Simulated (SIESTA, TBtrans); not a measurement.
# Transport through dicyanobenzene between adatoms on two Au(111) faces, 3 x 3 cell, part 2 of 3

Which level of theory is enough for the transmission of dicyanobenzene between adatoms on two Au(111) faces, 3 x 3 cell? The current runs along the third cell vector; the first and last atoms are layers of the leads.

SIESTA 5.4.2 and TBtrans 5.4.2; PBE, numerical atomic orbitals (DZP), PseudoDojo norm-conserving files converted to PSML; other levels are named step by step (the session's first sound run).

So far. Step 2 (The electrode): SIESTA lists orbital radii in bohr. The longest on the lead's atoms, 6.13 bohr, is 3.24 Å, so two such orbitals overlap up to 6.49 Å; the nearest atoms of layers two apart are 9.78 Å apart. The projectors of the pseudopotentials let the Hamiltonian reach a little farther than the overlap.

## Step 3: The junction at zero bias, case PBE, DZP

This step: PBE, numerical atomic orbitals (DZP), PseudoDojo norm-conserving files converted to PSML; periodic run of the junction (SIESTA 5.4.2).

The junction runs as a periodic cell, and its Hamiltonian is saved for the transmission.

DEV.fdf

```
SystemLabel DEV
NumberOfAtoms 88
NumberOfSpecies 4
%block ChemicalSpeciesLabel
  1 79 Au
  2 7 N
  3 6 C
  4 1 H
%endblock ChemicalSpeciesLabel
LatticeConstant 1.0 Ang
%block LatticeVectors
  8.845906 0.000000 0.000000
  4.422953 7.660779 0.000000
  0.000000 0.000000 33.200342
%endblock LatticeVectors
AtomicCoordinatesFormat Ang
%block AtomicCoordinatesAndAtomicSpecies
  0.000000 0.000000 1.203775 1
  1.474318 2.553593 1.203775 1
  2.948635 5.107186 1.203775 1
  2.948635 0.000000 1.203775 1
  4.422953 2.553593 1.203775 1
  5.897271 5.107186 1.203775 1
  5.897271 0.000000 1.203775 1
  7.371588 2.553593 1.203775 1
  8.845906 5.107186 1.203775 1
  1.474318 0.851198 3.611326 1
  2.948635 3.404791 3.611326 1
  4.422953 5.958384 3.611326 1
  4.422953 0.851198 3.611326 1
  5.897271 3.404791 3.611326 1
  7.371588 5.958384 3.611326 1
  7.371588 0.851198 3.611326 1
  8.845906 3.404791 3.611326 1
  10.320223 5.958384 3.611326 1
  2.948635 1.702395 6.018877 1
  4.422953 4.255988 6.018877 1
  5.897271 6.809581 6.018877 1
  5.897271 1.702395 6.018877 1
  7.371588 4.255988 6.018877 1
  8.845906 6.809581 6.018877 1
  8.845906 1.702395 6.018877 1
  10.320223 4.255988 6.018877 1
  11.794541 6.809581 6.018877 1
  4.422953 2.553593 8.185672 1
  4.422950 2.553598 10.195672 2
  4.422947 2.553604 11.355985 3
  4.422949 2.553603 12.790150 3
  6.292667 3.633170 12.958479 4
  2.553230 1.474037 12.958479 4
  3.374999 1.948528 13.493171 3
  5.470903 3.158670 13.493171 3
  3.374989 1.948546 14.892070 3
  5.470922 3.158635 14.892071 3
  2.553196 1.474101 15.426764 4
  6.292718 3.633074 15.426768 4
  4.422957 2.553587 15.595092 3
  4.422957 2.553587 17.029256 3
  4.422955 2.553590 18.189569 2
  4.422953 2.553593 20.199569 1
  1.474318 0.851198 22.366365 1
  2.948635 3.404791 22.366365 1
  4.422953 5.958384 22.366365 1
  4.422953 0.851198 22.366365 1
  5.897271 3.404791 22.366365 1
  7.371588 5.958384 22.366365 1
  7.371588 0.851198 22.366365 1
  8.845906 3.404791 22.366365 1
  10.320223 5.958384 22.366365 1
  2.948635 1.702395 24.773915 1
  4.422953 4.255988 24.773915 1
  5.897271 6.809581 24.773915 1
  5.897271 1.702395 24.773915 1
  7.371588 4.255988 24.773915 1
  8.845906 6.809581 24.773915 1
  8.845906 1.702395 24.773915 1
  10.320223 4.255988 24.773915 1
  11.794541 6.809581 24.773915 1
  0.000000 0.000000 27.181466 1
  1.474318 2.553593 27.181466 1
  2.948635 5.107186 27.181466 1
  2.948635 0.000000 27.181466 1
  4.422953 2.553593 27.181466 1
  5.897271 5.107186 27.181466 1
  5.897271 0.000000 27.181466 1
  7.371588 2.553593 27.181466 1
  8.845906 5.107186 27.181466 1
  1.474318 0.851198 29.589016 1
  2.948635 3.404791 29.589016 1
  4.422953 5.958384 29.589016 1
  4.422953 0.851198 29.589016 1
  5.897271 3.404791 29.589016 1
  7.371588 5.958384 29.589016 1
  7.371588 0.851198 29.589016 1
  8.845906 3.404791 29.589016 1
  10.320223 5.958384 29.589016 1
  2.948635 1.702395 31.996567 1
  4.422953 4.255988 31.996567 1
  5.897271 6.809581 31.996567 1
  5.897271 1.702395 31.996567 1
  7.371588 4.255988 31.996567 1
  8.845906 6.809581 31.996567 1
  8.845906 1.702395 31.996567 1
  10.320223 4.255988 31.996567 1
  11.794541 6.809581 31.996567 1
%endblock AtomicCoordinatesAndAtomicSpecies
XC.Functional GGA
XC.Authors PBE
PAO.BasisSize DZP
PAO.EnergyShift 0.01 Ry
PAO.SplitNorm 0.15
Mesh.Cutoff 300 Ry
ElectronicTemperature 300 K
Spin non-polarized
MaxSCFIterations 200
SCF.MustConverge true
SCF.DM.Tolerance 0.0001
SCF.H.Tolerance 0.001 eV
SCF.Mixer.Method Pulay
SCF.Mixer.Weight 0.05
SCF.Mixer.History 10
WriteMullikenPop 1
%block kgrid.MonkhorstPack
  4 0 0 0.0
  0 4 0 0.0
  0 0 2 0.0
%endblock kgrid.MonkhorstPack
%block TS.Elecs
  Left
  Right
%endblock TS.Elecs
%block TS.Elec.Left
  HS ELEC.TSHS
  chemical-potential Left
  semi-inf-direction -A3
  electrode-position 1
  bulk false
  Eta 0.0001 eV
  Out-of-core true
  tbt.Out-of-core false
%endblock TS.Elec.Left
%block TS.Elec.Right
  HS ELEC.TSHS
  chemical-potential Right
  semi-inf-direction +A3
  electrode-position end -1
  bulk false
  Eta 0.0001 eV
  Out-of-core true
  tbt.Out-of-core false
%endblock TS.Elec.Right
%block TS.ChemPots
  Left
  Right
%endblock TS.ChemPots
%block TS.ChemPot.Left
  mu V/2
  contour.eq
    begin
      C-Left
      T-Left
    end
%endblock TS.ChemPot.Left
%block TS.Contour.C-Left
  part circle
  from -130.0 eV + V/2 to -10 kT + V/2
  points 40
  method g-legendre
%endblock TS.Contour.C-Left
%block TS.Contour.T-Left
  part tail
  from prev to inf
  points 10
  method g-fermi
%endblock TS.Contour.T-Left
%block TS.ChemPot.Right
  mu -V/2
  contour.eq
    begin
      C-Right
      T-Right
    end
%endblock TS.ChemPot.Right
%block TS.Contour.C-Right
  part circle
  from -130.0 eV - V/2 to -10 kT - V/2
  points 40
  method g-legendre
%endblock TS.Contour.C-Right
%block TS.Contour.T-Right
  part tail
  from prev to inf
  points 10
  method g-fermi
%endblock TS.Contour.T-Right
TS.Elecs.Neglect.Principal true
TS.Contours.Eq.Pole 2.5 eV
%block TS.Contours.nEq
  neq
%endblock TS.Contours.nEq
%block TS.Contour.nEq.neq
  part line
  from -|V|/2 - 5 kT to |V|/2 + 5 kT
  delta 0.02 eV
  method mid-rule
%endblock TS.Contour.nEq.neq
SaveElectrostaticPotential true
DM.UseSaveDM true
SolutionMethod diagon
TS.HS.Save true
```

On the command line:

```bash
OMP_NUM_THREADS=1 mpirun -n 4 siesta DEV.fdf > dzp.scf0.out
```

Output:

```text
[set-up: chosen lines alone; mixer, timer, moment and ruler lines and repeats of a warning are left out throughout]
                           *  WELCOME TO SIESTA  *
reinit: Reading from file DEV.fdf
reinit: System Label: DEV
Semicore shell(s) with  8 electrons included in the valence for Au
# WARNING: This information might be incomplete!
siesta: System type = bulk
initatomlists: Number of atoms, orbitals, and projectors:     88  1556  1950
redata: Spin configuration                          = none
redata: Mesh Cutoff                                 =   300.0000 Ry
redata: Max. number of SCF Iter                     =      200
Total number of electrons:  1452.000000
siesta: k-grid: Number of k-points = 23
Attempting to read DM from file... Failed...
InitMesh: MESH = 80 x 80 x 360 = 2304000
InitMesh: Mesh cutoff (required, used) =   300.000   301.395 Ry
[...]
iscf     Eharris(eV)        E_KS(eV)     FreeEng(eV)     dDmax    Ef(eV) dHmax(eV)
   scf:    1  -296740.304200  -299043.270481  -299043.335737  1.887944  0.061519108.329791
   scf:    2  -288405.839746  -296885.298942  -296885.401624  2.051313 -1.161460177.593716
   scf:    3  -298700.287077  -299941.616911  -299941.689637  1.744801 -0.928958 45.394228
   scf:    4  -300202.923227  -300111.856271  -300111.935213  0.196203 -1.382951 15.611685
   scf:    5  -300201.292558  -300159.568261  -300159.654278  0.137703 -1.642775  8.076169
   scf:    6  -300290.387611  -300244.875581  -300244.921052  0.395342 -2.422380  4.095831
   scf:    7  -300245.640734  -300247.078258  -300247.131908  0.102495 -2.414885  5.020908
   scf:    8  -300248.720310  -300248.028910  -300248.085782  0.023277 -2.389099  3.867188
   scf:    9  -300249.410521  -300248.862765  -300248.924016  0.014354 -2.372766  2.310740
   scf:   10  -300249.526707  -300249.530685  -300249.585016  0.026472 -2.360220  1.733146
   scf:   11  -300249.621010  -300249.653255  -300249.708220  0.015540 -2.345855  0.883624
   scf:   12  -300238.589215  -300246.246674  -300246.312167  0.069771 -2.342924  8.013372
   scf:   13  -300250.280494  -300248.564167  -300248.630361  0.023825 -2.342512  4.795302
   scf:   14  -300248.129431  -300249.570160  -300249.624398  0.048347 -2.352408  1.880611
   scf:   15  -300249.841286  -300249.822422  -300249.880163  0.010979 -2.337608  0.199621
   scf:   16  -300249.711740  -300249.783069  -300249.839087  0.005439 -2.343865  0.903228
   scf:   17  -300249.830617  -300249.809716  -300249.866721  0.002739 -2.342675  0.588763
   scf:   18  -300249.835197  -300249.828575  -300249.886847  0.003541 -2.341158  0.130301
   scf:   19  -300249.829877  -300249.829390  -300249.887908  0.000755 -2.341679  0.060567
   scf:   20  -300249.806038  -300249.822123  -300249.881734  0.003011 -2.342732  0.352263
   scf:   21  -300249.825080  -300249.823672  -300249.883232  0.000975 -2.344428  0.304908
   scf:   22  -300249.831339  -300249.829565  -300249.888454  0.001932 -2.345791  0.037727
   scf:   23  -300249.829764  -300249.829673  -300249.888516  0.000221 -2.346240  0.028105
   scf:   24  -300249.829240  -300249.829731  -300249.888318  0.000787 -2.348056  0.069384
   scf:   25  -300249.829846  -300249.829855  -300249.888571  0.000357 -2.347862  0.020656
   scf:   26  -300249.829875  -300249.829866  -300249.888569  0.000097 -2.348266  0.022995
   scf:   27  -300249.829768  -300249.829834  -300249.888600  0.000179 -2.348297  0.002244
   scf:   28  -300249.829845  -300249.829840  -300249.888601  0.000018 -2.348378  0.000918
SCF Convergence by DM+H criterion
max |DM_out - DM_in|         :     0.0000180434
max |H_out - H_in|      (eV) :     0.0009182884
SCF cycle converged after 28 iterations
[...]
siesta: E_KS(eV) =          -300249.8298
[...]
Max    3.459316    constrained
[...]
[... cut ...]
[...]
siesta: Final energy (eV):
siesta:  Band Struct. =  -47849.878442
siesta:       Kinetic =   86836.255016
siesta:       Hartree = 1108060.506134
siesta:         Edftu =       0.000000
siesta:       Eso     =       0.000000
siesta:    Ext. field =       0.000000
siesta:         Exch. =  -49972.854640
siesta:         Corr. =   -3098.549830
siesta:     Bulk bias =       0.000000
siesta:   Exch.-corr. =  -53071.404470
siesta:  Ion-electron =-2312474.646358
siesta:       Ion-ion =  870399.459839
siesta:       Ekinion =       0.000000
siesta: D3 dispersion =       0.000000
siesta:         Total = -300249.829840
siesta:         Fermi =      -2.348378
[...]
WARNING: BASIS_ENTHALPY and BASIS_HARRIS_ENTHALPY files are deprecated. They will be removed in future releases.
[...]
dhscf: Vacuum level (max, mean) =    1.581574    0.914881 eV
[...]
Job completed
Job completed
```

Elapsed: 48 min, on 4 MPI ranks of Arm Neoverse V1, shared host; peak memory 1.7 GiB.

Numbers from this step:

```
free energy  : -300249.8886 eV
Fermi energy : -2.348 eV
orbitals     : 1556
```

This run is periodic; the leads' self-energies come in only at the next step. The largest force on an atom between the electrode layers is 3.5 eV/Å, so this geometry lies far from its minimum at this level.

## Step 4: Transmission at zero bias, case PBE, DZP

This step: PBE, numerical atomic orbitals (DZP), PseudoDojo norm-conserving files converted to PSML; Hamiltonian of the periodic cell between leads' self-energies (TBtrans 5.4.2).

With the Hamiltonian fixed, the transmission follows on an energy grid along the real axis; no further self-consistency is needed.

TBT.fdf

```
TS.Voltage 0 eV
TBT.HS DEV.TSHS
%block TBT.k
  4 0 0 0.0
  0 4 0 0.0
  0 0 1 0.0
%endblock TBT.k
%block TBT.Contour.line
  from -1.02 eV to 1.02 eV
  delta 0.04 eV
  method mid-rule
%endblock TBT.Contour.line
TBT.T.Bulk true
TBT.DOS.Gf true
TBT.T.Eig 3
TBT.Elecs.Eta 0.0001 eV
%include DEV.fdf
```

On the command line:

```bash
OMP_NUM_THREADS=1 mpirun -n 4 tbtrans TBT.fdf > dzp.tbt0.out
```

Output:

```text
[set-up: chosen lines alone; mixer, timer, moment and ruler lines and repeats of a warning are left out throughout]
                           *  WELCOME TO TBtrans  *
reinit: Reading from file TBT.fdf
reinit: System Label: DEV
tbt: Number of transport k-points = 10
tbt: Electronic temperature (reference)             =  300.0000 K
tbt: No applied bias
tbt:           >> Electrodes <<
tbt: >> Left
tbt:   Chemical shift                               =    0.000000 eV
tbt:   Electronic temperature                       =  300.000000 K
tbt:   Electrode self-energy imaginary Eta          =  0.1000E-03 eV
tbt: >> Right
tbt:   Chemical shift                               =    0.000000 eV
tbt:   Electronic temperature                       =  300.000000 K
tbt:   Electrode self-energy imaginary Eta          =  0.1000E-03 eV
ts:              >> TBtrans contour <<
 Left principal cell is perfect!
 Right principal cell is perfect!
Region (34): [A]-device
  [ 28 -- 61 ]
  [ 1 -- 27 ]
  [ 28 -- 30 ]
  [ 62 -- 88 ]
  [ 44 -- 61 ]
Region (4): [TRI] device region
tbt: [memory] sum of electrode and sparse: 52.413 MB
tbt: Estimated file size of DEV.TBT.nc: 3.053 MB
[...]
Currents (ensure entire Fermi function window):
Left -> Right, V [V] / I [A]:  0.00000     V /  0.00000     A
Left -> Right, V [V] / P [W]:  0.00000     V /  0.00000     W
```

Elapsed: 30 min, on 4 MPI ranks; peak memory 0.64 GiB.

This step gave:

```yaml
transmission_at_the_fermi_level: 0.2101
open_channels_of_the_lead: 7.685
conductance: 0.2806 G₀
```

One spin. Transmission against energy, zero at the Fermi level:

```csv
energy (eV),transmission
-1.000,0.00134
-0.920,0.00142
-0.800,0.00170
-0.720,0.00200
-0.600,0.00272
-0.520,0.00348
-0.400,0.00584
-0.320,0.00892
-0.200,0.0201
-0.120,0.0412
0.000,0.210
0.080,0.897
0.120,0.765
0.200,0.185
0.320,0.0576
0.400,0.0323
0.480,0.0219
0.600,0.0151
0.720,0.0119
0.800,0.0107
0.880,0.0101
1.000,0.00968
```

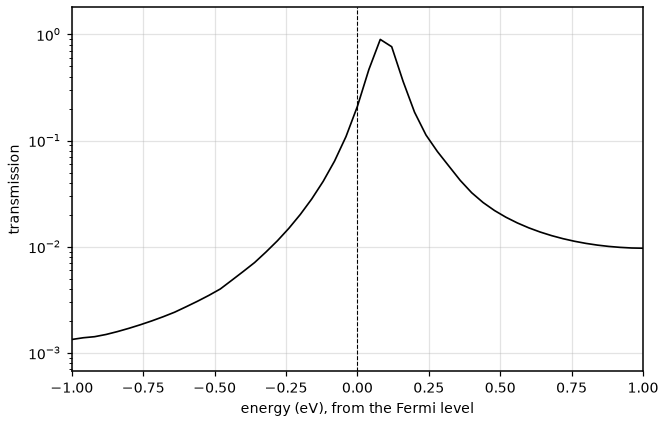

Transmission, plotted against energy.

At the mean Fermi level; k in fractions of b1, b2. Transmission by k:

```
   k1         k2  weight       t
-0.25  -1.09e-17   0.125  0.1795
    0          0  0.0625  0.1618
  0.5   2.17e-17  0.0625  0.3012
-0.25       0.25   0.125  0.2699
    0       0.25   0.125  0.1795
 0.25       0.25   0.125  0.1485
  0.5       0.25   0.125   0.211
-0.25        0.5   0.125   0.211
    0        0.5  0.0625  0.3012
  0.5        0.5  0.0625  0.1989
```

One spin. Table of open channels of the lead by energy, zero at the Fermi level:

```
energy (eV)  open channels of the lead
     -1.000                       5.69
     -0.920                       5.69
     -0.800                       5.69
     -0.720                       5.69
     -0.600                       5.81
     -0.520                       5.81
     -0.400                       6.56
     -0.320                       7.68
     -0.200                       7.68
     -0.120                       7.68
      0.000                       7.68
      0.120                       7.68
      0.200                       7.68
      0.320                       7.31
      0.400                       7.31
      0.480                       7.31
      0.600                       7.31
      0.720                       7.31
      0.800                       7.31
      0.880                       7.31
      1.000                       7.31
```

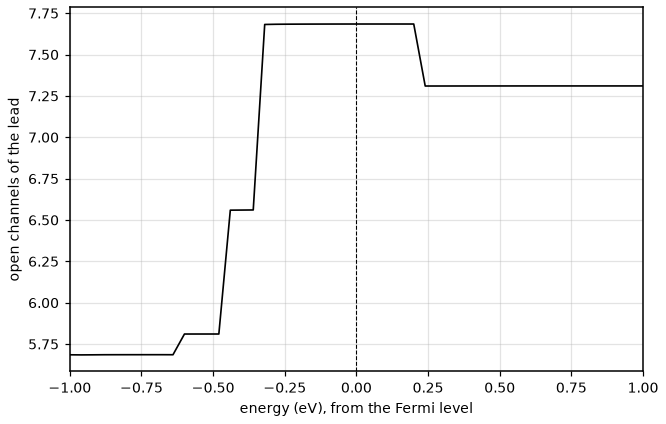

Open channels of the lead, plotted against energy.

The eigenchannel transmission by energy, zero at the Fermi level:

```
energy (eV)  channel 1  channel 2
     -1.000    0.00133     5.4e-6
     -0.920    0.00142     5.4e-6
     -0.800    0.00170     5.8e-6
     -0.720    0.00199     6.1e-6
     -0.600    0.00271     6.9e-6
     -0.520    0.00347     7.6e-6
     -0.400    0.00583     9.4e-6
     -0.320    0.00891     1.1e-5
     -0.200     0.0201     1.4e-5
     -0.120     0.0412     1.7e-5
      0.000      0.210     2.1e-5
      0.120      0.765     2.7e-5
      0.200      0.185     3.2e-5
      0.320     0.0575     4.2e-5
      0.400     0.0322     4.7e-5
      0.480     0.0219     5.5e-5
      0.600     0.0150     7.4e-5
      0.720     0.0118     1.0e-4
      0.800     0.0106     1.3e-4
      0.880    0.00990     1.7e-4
      1.000    0.00943     2.5e-4
```

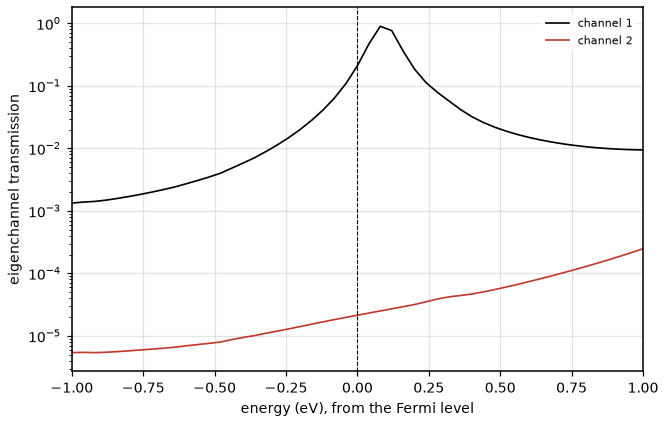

Eigenchannel transmission against energy.

The conductance is 0.281 G0. That is a thermal mean; T at the Fermi level itself gives 0.210 G0. At the Fermi level one eigenchannel carries it, with T = 0.21 (means over the transverse mesh). By hand: With G0 = 2e²/h = 77.48 µS, G = 0.281 × 77.48 µS = 21.7 µS, a resistance of 46.0 kΩ a cell.

## Step 5: Self-consistent junction, 0 V, case basis SZP

This step: PBE, numerical atomic orbitals (SZP), PseudoDojo norm-conserving files converted to PSML; periodic run of the junction (SIESTA 5.4.2).

Changed here: basis SZP. A smaller basis is cheaper as a rule and a larger one more complete; the conductance shows what that is worth. The electrode was run again at this level first.

Edit DEV.fdf of step 3 so:

```diff
@@ -108,3 +108,3 @@
 XC.Authors PBE
-PAO.BasisSize DZP
+PAO.BasisSize SZP
 PAO.EnergyShift 0.01 Ry
```

On the command line:

```bash
OMP_NUM_THREADS=1 mpirun -n 4 siesta DEV.fdf > szp.scf0.out
```

Output:

```text
[...]
initatomlists: Number of atoms, orbitals, and projectors:     88  1068  1950
siesta: k-grid: Number of k-points = 23
Attempting to read DM from file... Failed...
InitMesh: MESH = 80 x 80 x 360 = 2304000
[...]
iscf     Eharris(eV)        E_KS(eV)     FreeEng(eV)     dDmax    Ef(eV) dHmax(eV)
[...]
scf:   28  -300201.489245  -300201.489211  -300201.556083  0.000512 -2.573162  0.014637
   scf:   29  -300201.489113  -300201.489175  -300201.556095  0.000270 -2.573262  0.006062
   scf:   30  -300201.489187  -300201.489181  -300201.556096  0.000029 -2.573270  0.004144
   scf:   31  -300201.489201  -300201.489192  -300201.556097  0.000048 -2.573284  0.000790
[...]
SCF Convergence by DM+H criterion
max |DM_out - DM_in|         :     0.0000475960
max |H_out - H_in|      (eV) :     0.0007902839
SCF cycle converged after 31 iterations
siesta:         Total = -300201.489192
siesta:         Fermi =      -2.573284
dhscf: Vacuum level (max, mean) =    1.967219    1.495578 eV
Job completed
```

Wall time 21 min (4 MPI ranks); peak memory 1.4 GiB.

Numbers from this step:

```yaml
free_energy: -300201.5561 eV
fermi_energy: -2.573 eV
orbitals: 1068
```

The largest force on an atom between the electrode layers is 7.7 eV/Å, so this geometry lies far from its minimum at this level.

(Continued in part 3 of 3.)

[Logs are printed without paths, hosts, clocks, repeated set-up lines and the standing remarks that a program may print on its own settings, such as how far it seeks lower states.]

[Hosts, paths, dates, database ids (printed as entryN), source tags and the programs' standing remarks are cut or masked in the printed files.]

[The hand estimate by Mott's formula is printed only where it lies within 25 % of the full integral.]
